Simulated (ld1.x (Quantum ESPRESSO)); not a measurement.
# In: generating and testing a PAW potential

Do these settings give a usable potential? It is generated, then checked for transferability, scattering, ghosts and hardness.

Program: ld1.x (Quantum ESPRESSO) 7.5. Reference atom: PBE, scalar-relativistic, spherical and spin-unpolarised. All values are calculated.

## 1. Starting point

Typed settings, in words:

* element: indium (In, Z = 49)
* type: PAW
* frozen core: [Ar] 3d10
* valence charge: 21
* reference configuration: 4s2 4p6 4d10 5s2 5p1
* partial waves: 4s (bound): rcut 1.10, rcutus 1.15 bohr; 5s (bound): rcut 1.10, rcutus 1.15 bohr; 4p (bound): rcut 1.20, rcutus 1.40 bohr; 5p (bound): rcut 1.20, rcutus 1.40 bohr; 4d (bound): rcut 1.00, rcutus 1.30 bohr; 4d channel at -0.95 Ry: rcut 1.00, rcutus 1.30 bohr
* local potential: all-electron potential smoothed inside 1.35 bohr (lloc = -1)
* core correction: Bessel-smoothed model core inside 1.00 bohr
* augmentation charge: BESSEL, radius 1.00 bohr

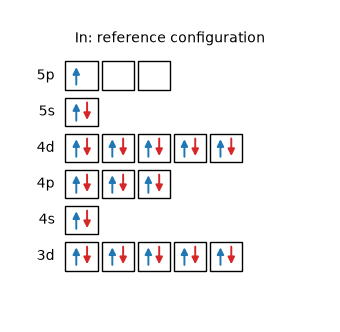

The outer shells as boxes. The arrows follow Hund's rule for the drawing; the calculation itself is spin-unpolarised.

## 2. Generating the potential

Contents of In.in:

```
 &input
   title='In', zed=49., rel=1, dft='PBE', iswitch=3,
   config='[Kr] 4d10 5s2 5p1',
   nld=3, rlderiv=1.55, eminld=-11.0, emaxld=5.0, deld=0.04
 /
 &inputp
   pseudotype=3, lpaw=.true., tm=.true., lloc=-1, rcloc=1.35,
   nlcc=.true., new_core_ps=.true., rcore=1.00,
   which_augfun='BESSEL', rmatch_augfun=1.00,
   file_pseudopw='In.UPF', file_wfcaegen='ae.wfc', file_wfcncgen='nc.wfc', file_beta='beta', file_chi='chi', file_wfcusgen='us.wfc'
 /
6
4S  1  0   2.00   0.00  1.10  1.15  0.0
5S  2  0   2.00   0.00  1.10  1.15  0.0
4P  2  1   6.00   0.00  1.20  1.40  0.0
5P  3  1   1.00   0.00  1.20  1.40  0.0
4D  3  2  10.00   0.00  1.00  1.30  0.0
4D  3  2   0.00  -0.95  1.00  1.30  0.0
 &test
   configts(1)='4s2 4p6 4d10 5s2 5p1'
 /
```

The run is started by

```console
$ ld1.x < In.in > In.out
```

Output in In.out (without the banner and most projector matrices):

```text
     Program LD1 v.7.5
     --------------------------- All-electron run ----------------------------

     In
     scalar relativistic calculation

     atomic number is 49.00
     dft =PBE   lsd =0 sic =0 latt =0  beta=0.20 tr2=1.0E-14
     Exchange-correlation= PBE
                           (   1   4   3   4   0   0   0)
     mesh =1241 r(mesh) = 100.30140 a.u. xmin = -7.00 dx = 0.01250
     1 Ry =  13.60569312 eV, c = 137.03599908

     n l     nl                  e(Ry)          e(Ha)          e(eV)
     1 0     1S 1( 2.00)     -2039.9100     -1019.9550    -27754.3892
     2 0     2S 1( 2.00)      -305.4337      -152.7169     -4155.6374
     2 1     2P 1( 6.00)      -274.1375      -137.0687     -3729.8300
     3 0     3S 1( 2.00)       -57.9587       -28.9793      -788.5681
     3 1     3P 1( 6.00)       -47.7106       -23.8553      -649.1352
     4 0     4S 1( 2.00)        -8.7948        -4.3974      -119.6592
     4 1     4P 1( 6.00)        -5.7424        -2.8712       -78.1300
     3 2     3D 1(10.00)       -31.8038       -15.9019      -432.7123
     4 2     4D 1(10.00)        -1.3688        -0.6844       -18.6233
     5 0     5S 1( 2.00)        -0.6035        -0.3017        -8.2110
     5 1     5P 1( 1.00)        -0.1851        -0.0926        -2.5185

     final scf error:  6.5E-15 reached in  26 iterations

     Etot =  -11763.278081 Ry,   -5881.639040 Ha, -160047.551690 eV

     Ekin =   12261.098761 Ry,    6130.549381 Ha,  166820.747093 eV
     Encl =  -28443.021702 Ry,  -14221.510851 Ha, -386987.024767 eV
     Eh   =    4737.642377 Ry,    2368.821188 Ha,   64458.908302 eV
     Exc  =    -318.997517 Ry,    -159.498758 Ha,   -4340.182318 eV

     normalization and overlap integrals

     s(1S/1S) =  1.000000  <r> =   0.0297  <r2> =    0.0012  r(max) =   0.0192
     s(2S/2S) =  1.000000  <r> =   0.1285  <r2> =    0.0195  r(max) =   0.1090
     s(2P/2P) =  1.000000  <r> =   0.1122  <r2> =    0.0154  r(max) =   0.0870
     s(3S/3S) =  1.000000  <r> =   0.3486  <r2> =    0.1390  r(max) =   0.3153
     s(3P/3P) =  1.000000  <r> =   0.3471  <r2> =    0.1399  r(max) =   0.3075
     s(4S/4S) =  1.000000  <r> =   0.8480  <r2> =    0.8143  r(max) =   0.7658
     s(4P/4P) =  1.000000  <r> =   0.9218  <r2> =    0.9725  r(max) =   0.8152
     s(3D/3D) =  1.000000  <r> =   0.3243  <r2> =    0.1250  r(max) =   0.2581
     s(4D/4D) =  1.000000  <r> =   1.1828  <r2> =    1.6828  r(max) =   0.9354
     s(5S/5S) =  1.000000  <r> =   2.6097  <r2> =    7.8334  r(max) =   2.1612
     s(5P/5P) =  1.000000  <r> =   3.7447  <r2> =   16.6771  r(max) =   2.8453

     ------------------------ End of All-electron run ------------------------

     --------------------- Generating PAW atomic setup --------------------

      Generating local potential from pseudized AE potential:
      Matching radius rcloc =   1.3500

      Local pseudo, rcloc= 1.361 Estimated cut-off energy=    13.61 Ry

      Computing core charge for nlcc:

       r > 1.01 : true rho core
      Core charge pseudized with two Bessel functions
      Integrated core pseudo-charge :   1.05
      Wfc-us  4S rcutus= 1.142  Estimated cut-off energy=    40.15 Ry
      Wfc-us  5S rcutus= 1.142  Estimated cut-off energy=    73.50 Ry
      Wfc-us  4P rcutus= 1.395  Estimated cut-off energy=    43.56 Ry
      Wfc-us  5P rcutus= 1.395  Estimated cut-off energy=    79.31 Ry
      Wfc-us  4D rcutus= 1.295  Estimated cut-off energy=    68.83 Ry
      Wfc-us  4D rcutus= 1.295  Estimated cut-off energy=    70.25 Ry

     Required augmentation: BESSEL   radius:    1.000000
     Suggested rho cutoff for augmentation:  97.67 Ry

     Estimated PAW energy = -658.185249 Ryd

     The PAW screened D coefficients
    15.75932     4.65208     0.00000     0.00000     0.00000     0.00000
     4.65208     1.39670     0.00000     0.00000     0.00000     0.00000
     0.00000     0.00000     0.46307     0.88115     0.00000     0.00000
     0.00000     0.00000     0.88115     0.20197     0.00000     0.00000
     0.00000     0.00000     0.00000     0.00000    -0.97256    -0.60783
     0.00000     0.00000     0.00000     0.00000    -0.60783    -0.37925

     The PAW descreened D coefficients (US)
    -0.30495    -0.13432     0.00000     0.00000     0.00000     0.00000
    -0.13432    -0.07221     0.00000     0.00000     0.00000     0.00000
     0.00000     0.00000     0.70738    -1.17769     0.00000     0.00000
     0.00000     0.00000    -1.17769    -0.93403     0.00000     0.00000
     0.00000     0.00000     0.00000     0.00000     0.22486     0.18147
     0.00000     0.00000     0.00000     0.00000     0.18147     0.13985

     ------------------- End of pseudopotential generation -------------------

     [... the all-electron block is printed once more ...]


     Computing logarithmic derivative in   1.55185
     Computing logarithmic derivative in   1.55185
     Computing the partial wave expansion
     R is outside the sphere for l=    0 j= 0.00
     R is outside the sphere for l=    0 j= 0.00
     R is outside the sphere for l=    1 j= 0.00
     R is outside the sphere for l=    1 j= 0.00
     R is outside the sphere for l=    2 j= 0.00
     R is outside the sphere for l=    2 j= 0.00

     ---------------------- Testing the pseudopotential ----------------------

     In
     scalar relativistic calculation

     atomic number is 49.00   valence charge is 21.00
     dft = SLA  PW   PBX  PBC   lsd =0 sic =0 latt =0  beta=0.20 tr2=1.0E-14
     mesh =1241 r(mesh) = 100.30140 xmin = -7.00 dx = 0.01250

     n l     nl             e AE (Ry)        e PS (Ry)    De AE-PS (Ry)
     1 0     4S   1( 2.00)       -8.79479       -8.79472       -0.00007
     2 1     4P   1( 6.00)       -5.74245       -5.74235       -0.00010
     3 2     4D   1(10.00)       -1.36879       -1.36872       -0.00006
     2 0     5S   1( 2.00)       -0.60349       -0.60348       -0.00002
     3 1     5P   1( 1.00)       -0.18511       -0.18510       -0.00001

     eps = 2.7E-15  iter =  6

     Etot =  -11763.278081 Ry,   -5881.639040 Ha, -160047.551690 eV
     Etotps =  -658.185420 Ry,    -329.092710 Ha,   -8955.068846 eV

     Ekin =     500.034159 Ry,     250.017079 Ha,    6803.311315 eV
     Encl =   -1163.524970 Ry,    -581.762485 Ha,  -15830.563682 eV
     Ehrt =     324.303305 Ry,     162.151652 Ha,    4412.371246 eV
     Ecxc =    -318.997914 Ry,    -159.498957 Ha,   -4340.187725 eV
     (Ecc =      -1.529711 Ry,      -0.764856 Ha,     -20.812779 eV)

     ---------------------- End of pseudopotential test ----------------------
```

It took 2.1 s on 1 thread of Neoverse-V1, shared host. (Generation and the later configuration tests together.)

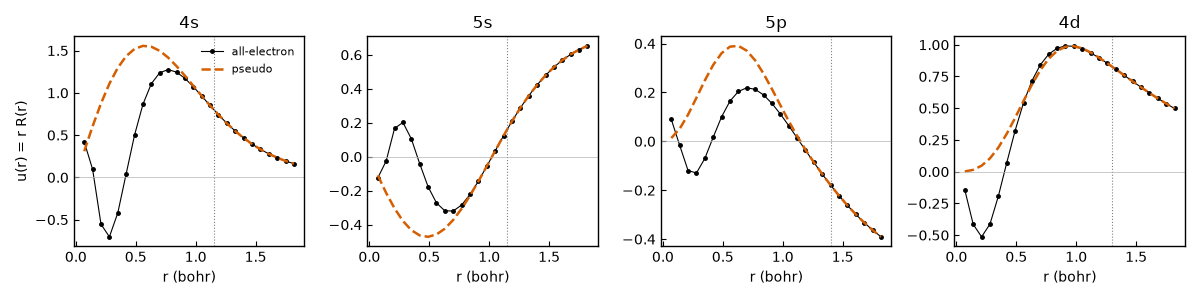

All-electron and pseudo partial waves (4s, 5s, 5p, 4d), with the matching radii dotted. The curves join 26 sampled radii, too few to resolve the innermost nodes.

## 3. Transferability test

Contents of In.test.in:

```
 &input
   title='In', zed=49., rel=1, dft='PBE', iswitch=2,
   config='[Kr] 4d10 5s2 5p1'
 /
 &test
   file_pseudo='In.UPF', nconf=8,
   configts(1)='4s2 4p6 4d10 5s2 5p1',
   configts(2)='4s2 4p6 4d10 5s2 5p0',
   configts(3)='4s2 4p6 4d10 5s1 5p0',
   configts(4)='4s2 4p6 4d10 5s0 5p0',
   configts(5)='4s2 4p6 4d10 5s2 5p1.3',
   configts(6)='4s2 4p6 4d9 5s0 5p0',
   configts(7)='4s2 4p6 4d9 5s2 5p1',
   configts(8)='4s2 4p6 4d10 5s1 5p2'
 /
```

The run is started by

```console
$ ld1.x < In.test.in > In.test.out
```

In.test.out, the pseudopotential blocks:

```text
     ---------------------- Testing the pseudopotential ----------------------

     In
     scalar relativistic calculation

     atomic number is 49.00   valence charge is 21.00
     dft =SLA  PW   PBX  PBC   lsd =0 sic =0 latt =0  beta=0.20 tr2=1.0E-14
     mesh =1241 r(mesh) = 100.30140 xmin = -7.00 dx = 0.01250

     n l     nl             e AE (Ry)        e PS (Ry)    De AE-PS (Ry)
     1 0     4S   1( 2.00)       -8.79479       -8.79472       -0.00007
     2 1     4P   1( 6.00)       -5.74245       -5.74235       -0.00010
     3 2     4D   1(10.00)       -1.36879       -1.36872       -0.00006
     2 0     5S   1( 2.00)       -0.60349       -0.60348       -0.00002
     3 1     5P   1( 1.00)       -0.18511       -0.18510       -0.00001

     eps = 2.7E-15  iter =  6

     Etot =  -11763.278081 Ry,   -5881.639040 Ha, -160047.551690 eV
     Etotps =  -658.185420 Ry,    -329.092710 Ha,   -8955.068846 eV

     Ekin =     500.034159 Ry,     250.017079 Ha,    6803.311315 eV
     Encl =   -1163.524970 Ry,    -581.762485 Ha,  -15830.563682 eV
     Ehrt =     324.303305 Ry,     162.151652 Ha,    4412.371246 eV
     Ecxc =    -318.997914 Ry,    -159.498957 Ha,   -4340.187725 eV
     (Ecc =      -1.529711 Ry,      -0.764856 Ha,     -20.812779 eV)

     ---------------------- End of pseudopotential test ----------------------

     ---------------------- Testing the pseudopotential ----------------------

     In
     [...]
     n l     nl             e AE (Ry)        e PS (Ry)    De AE-PS (Ry)
     1 0     4S   1( 2.00)       -9.34337       -9.34339        0.00001
     2 1     4P   1( 6.00)       -6.29136       -6.29129       -0.00007
     3 2     4D   1(10.00)       -1.91631       -1.91625       -0.00007
     2 0     5S   1( 2.00)       -1.09694       -1.09693       -0.00002
     3 1     5P   1( 0.00)       -0.61969       -0.61966       -0.00003

     eps = 9.5E-16  iter =  8

     Etot =  -11762.883901 Ry,   -5881.441951 Ha, -160042.188603 eV
     Etotps =  -657.791164 Ry,    -328.895582 Ha,   -8949.704713 eV
     dEtot_ae =       0.394180 Ry
     dEtot_ps =       0.394257 Ry,   Delta E=      -0.000077 Ry

     [...]
     ---------------------- End of pseudopotential test ----------------------

     ---------------------- Testing the pseudopotential ----------------------

     In
     [...]
     n l     nl             e AE (Ry)        e PS (Ry)    De AE-PS (Ry)
     1 0     4S   1( 2.00)      -10.12208      -10.12195       -0.00013
     2 1     4P   1( 6.00)       -7.06995       -7.06986       -0.00010
     3 2     4D   1(10.00)       -2.68486       -2.68480       -0.00006
     2 0     5S   1( 1.00)       -1.73982       -1.73979       -0.00003
     3 1     5P   1( 0.00)       -1.19185       -1.19183       -0.00001

     eps = 7.7E-15  iter =  8

     Etot =  -11761.470178 Ry,   -5880.735089 Ha, -160022.953921 eV
     Etotps =  -656.377210 Ry,    -328.188605 Ha,   -8930.466886 eV
     dEtot_ae =       1.807903 Ry
     dEtot_ps =       1.808211 Ry,   Delta E=      -0.000308 Ry

     [...]
     ---------------------- End of pseudopotential test ----------------------

     ---------------------- Testing the pseudopotential ----------------------

     In
     [...]
     n l     nl             e AE (Ry)        e PS (Ry)    De AE-PS (Ry)
     1 0     4S   1( 2.00)      -10.97255      -10.97231       -0.00024
     2 1     4P   1( 6.00)       -7.91933       -7.91924       -0.00009
     3 2     4D   1(10.00)       -3.51966       -3.51963       -0.00002
     2 0     5S   1( 0.00)       -2.43012       -2.43011       -0.00002
     3 1     5P   1( 0.00)       -1.81351       -1.81353        0.00003

     eps = 5.9E-15  iter = 11

     Etot =  -11759.388675 Ry,   -5879.694338 Ha, -159994.633626 eV
     Etotps =  -654.295353 Ry,    -327.147677 Ha,   -8902.141787 eV
     dEtot_ae =       3.889406 Ry
     dEtot_ps =       3.890067 Ry,   Delta E=      -0.000661 Ry

     [...]
     ---------------------- End of pseudopotential test ----------------------

     ---------------------- Testing the pseudopotential ----------------------

     In
     [...]
     n l     nl             e AE (Ry)        e PS (Ry)    De AE-PS (Ry)
     1 0     4S   1( 2.00)       -8.66355       -8.66347       -0.00008
     2 1     4P   1( 6.00)       -5.61114       -5.61104       -0.00010
     3 2     4D   1(10.00)       -1.23747       -1.23741       -0.00006
     2 0     5S   1( 2.00)       -0.48053       -0.48052       -0.00002
     3 1     5P   1( 1.30)       -0.07809       -0.07808       -0.00000

     eps = 7.0E-15  iter =  7

     Etot =  -11763.317192 Ry,   -5881.658596 Ha, -160048.083822 eV
     Etotps =  -658.224527 Ry,    -329.112264 Ha,   -8955.600923 eV
     dEtot_ae =      -0.039111 Ry
     dEtot_ps =      -0.039107 Ry,   Delta E=      -0.000004 Ry

     [...]
     ---------------------- End of pseudopotential test ----------------------

     ---------------------- Testing the pseudopotential ----------------------

     In
     [...]
     n l     nl             e AE (Ry)        e PS (Ry)    De AE-PS (Ry)
     1 0     4S   1( 2.00)      -12.33645      -12.33483       -0.00162
     2 1     4P   1( 6.00)       -9.26101       -9.25988       -0.00113
     3 2     4D   1( 9.00)       -4.78572       -4.78502       -0.00070
     2 0     5S   1( 0.00)       -3.32822       -3.32828        0.00006
     3 1     5P   1( 0.00)       -2.61880       -2.61877       -0.00003

     eps = 4.4E-15  iter = 12

     Etot =  -11755.244168 Ry,   -5877.622084 Ha, -159938.244736 eV
     Etotps =  -650.150480 Ry,    -325.075240 Ha,   -8845.747912 eV
     dEtot_ae =       8.033913 Ry
     dEtot_ps =       8.034940 Ry,   Delta E=      -0.001028 Ry

     [...]
     ---------------------- End of pseudopotential test ----------------------

     ---------------------- Testing the pseudopotential ----------------------

     In
     [...]
     n l     nl             e AE (Ry)        e PS (Ry)    De AE-PS (Ry)
     1 0     4S   1( 2.00)       -9.86194       -9.86059       -0.00134
     2 1     4P   1( 6.00)       -6.79141       -6.79035       -0.00105
     3 2     4D   1( 9.00)       -2.35305       -2.35237       -0.00068
     2 0     5S   1( 2.00)       -1.27855       -1.27849       -0.00006
     3 1     5P   1( 1.00)       -0.74467       -0.74463       -0.00004

     eps = 1.6E-16  iter = 14

     Etot =  -11761.432155 Ry,   -5880.716077 Ha, -160022.436583 eV
     Etotps =  -656.339525 Ry,    -328.169763 Ha,   -8929.954162 eV
     dEtot_ae =       1.845926 Ry
     dEtot_ps =       1.845895 Ry,   Delta E=       0.000031 Ry

     [...]
     ---------------------- End of pseudopotential test ----------------------

     ---------------------- Testing the pseudopotential ----------------------

     In
     [...]
     n l     nl             e AE (Ry)        e PS (Ry)    De AE-PS (Ry)
     1 0     4S   1( 2.00)       -8.91845       -8.91817       -0.00028
     2 1     4P   1( 6.00)       -5.86606       -5.86590       -0.00016
     3 2     4D   1(10.00)       -1.48767       -1.48759       -0.00007
     2 0     5S   1( 1.00)       -0.67620       -0.67614       -0.00005
     3 1     5P   1( 2.00)       -0.23658       -0.23658       -0.00000

     eps = 3.2E-15  iter = 12

     Etot =  -11762.848787 Ry,   -5881.424393 Ha, -160041.710847 eV
     Etotps =  -657.756086 Ry,    -328.878043 Ha,   -8949.227459 eV
     dEtot_ae =       0.429294 Ry
     dEtot_ps =       0.429334 Ry,   Delta E=      -0.000040 Ry

     [...]
     ---------------------- End of pseudopotential test ----------------------
```

The tests as a table, with energies relative to 4s2 4p6 4d10 5s2 5p1.

| valence configuration | charge | ΔE all-electron (eV) | error AE − PS (meV) |
| --- | --- | --- | --- |
| 4s2 4p6 4d10 5s2 5p0 | +1 | 5.363 | -1.0 |
| 4s2 4p6 4d10 5s1 5p0 | +2 | 24.598 | -4.2 |
| 4s2 4p6 4d10 5s0 5p0 | +3 | 52.918 | -9.0 |
| 4s2 4p6 4d10 5s2 5p1.3 | -0.3 | -0.532 | -0.1 |
| 4s2 4p6 4d9 5s0 5p0 | +4 | 109.307 | -14 |
| 4s2 4p6 4d9 5s2 5p1 | +1 | 25.115 | +0.4 |
| 4s2 4p6 4d10 5s1 5p2 | 0 | 5.841 | -0.5 |

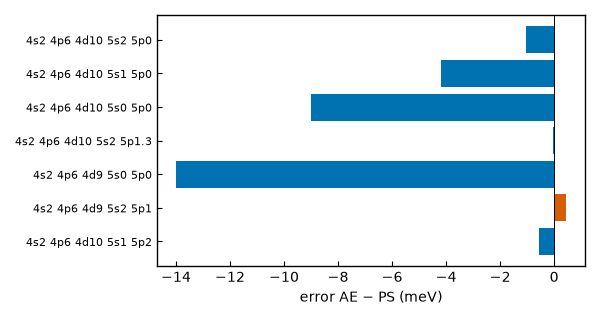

Error of the potential in each test configuration.

## 4. Logarithmic derivatives

Taken from the files of the generation run. The phase is arctan(r·u′/u) with u = r·R, unwrapped, with energies in Ry. A pole is an energy at which the radial function vanishes at the test radius. The pseudo phase is shifted by a multiple of π to meet the all-electron one at the reference energy. Levels narrower than the energy grid can be missing from the poles. Left out: p, where the overlap operator is not positive , so their phases aren't trusted. The last column is the largest difference on the grid between −1 and +1 Ry.

| channel | radius (bohr) | reference (Ry) | poles AE | poles PS | window around the reference with phases within 0.05 rad (Ry) | largest difference near zero (rad) |
| --- | --- | --- | --- | --- | --- | --- |
| s | 1.55 | -0.60 | -8.21 | -8.21 | the whole range | 0.001 |
| d | 1.55 | -1.37 | 0.53 | 0.53 | the whole range | 0.000 |

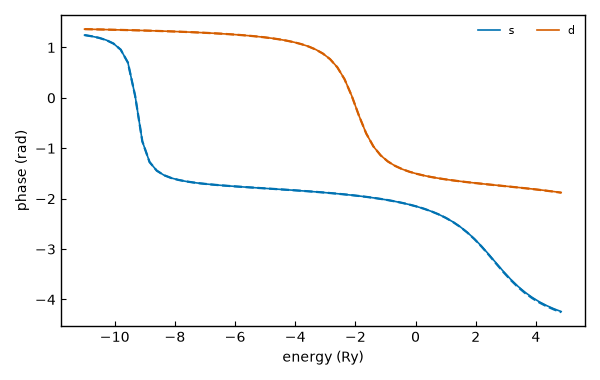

All-electron (solid) and pseudo (dashed) phases against energy.

## 5. Cutoff and ghost test in a Bessel basis

A separate test, outside the generator: the pseudo-atom's Hamiltonian at the reference potential is diagonalised in spherical Bessel functions j_l(qr) that vanish at 20 bohr, with q² up to the cutoff.

No cutoffs are read. The overlap operator is not positive in p (lowest eigenvalue -0.212), so the test is not defined there. The ghost test is not conclusive.

## 6. Outcome

| quantity | value |
| --- | --- |
| cutoffs | not determined |
| bound ghosts | not determined |
| largest test error (AE − PS) | -14 meV, for 4s2 4p6 4d9 5s0 5p0 |
| largest phase difference near zero energy, channels read | 0.001 rad |
| lowest eigenvalue of the overlap (Bessel basis) | -0.212 (p) |

The overlap operator is not positive definite in p, so a plane-wave run would break down once the basis is large enough. The worst unpolarised test, 4s2 4p6 4d9 5s0 5p0, is off by 14 meV on 109.3 eV; by total energies transferability rates as good. No cutoffs are read. Ghosts could not be judged. Near zero energy the phases of the channels with partial waves that could be evaluated agree within 0.001 rad.
